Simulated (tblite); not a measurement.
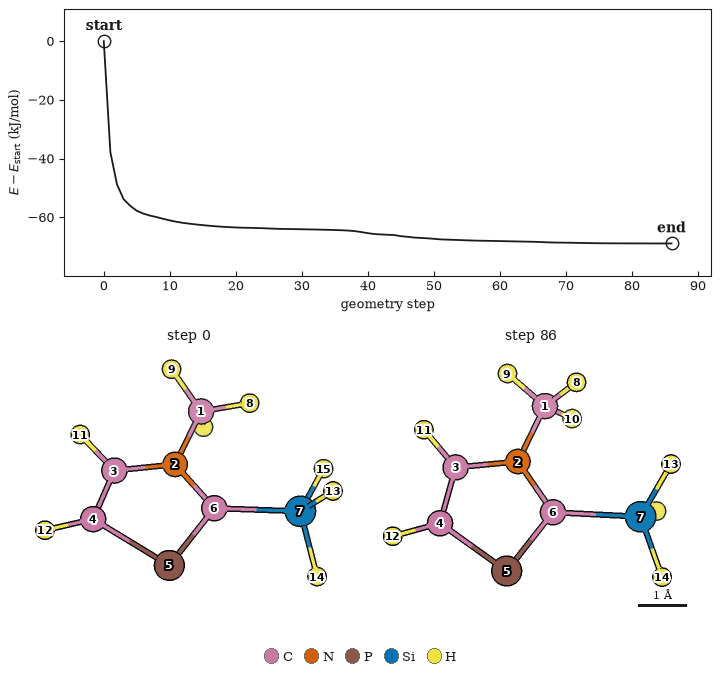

First and last geometry of a relaxation of C4H8NPSi, with the history of the run. A ball-and-stick model, seen from a free direction.

All numbers below come from GFN2-xTB geometry optimisation, gas phase in tblite 0.8.0. 

Q: What do the curves and the structures tell?

A: It converged. The atom that moves furthest after the best rigid fit is H15 (1.04 Å). By element the largest moves are H 1.04 Å, P 0.31 Å, C 0.24 Å, Si 0.19 Å, N 0.06 Å. Among the contacts that change: C4–P5 1.934 → 1.754 Å, C3–H11 1.124 → 1.077 Å, C1–N2 1.478 → 1.438 Å, C6–Si7 1.834 → 1.874 Å. Bond angles that change, for instance: C3–C4–P5 103.0° → 111.4°, C4–C3–H11 119.7° → 126.9°, N2–C3–C4 120.1° → 113.6°. Among other motions, torsion angles change about C6–Si7 by about 45°, C1–N2 by about 35°. The energy falls by 68.9 kJ/mol in 86 geometry steps.
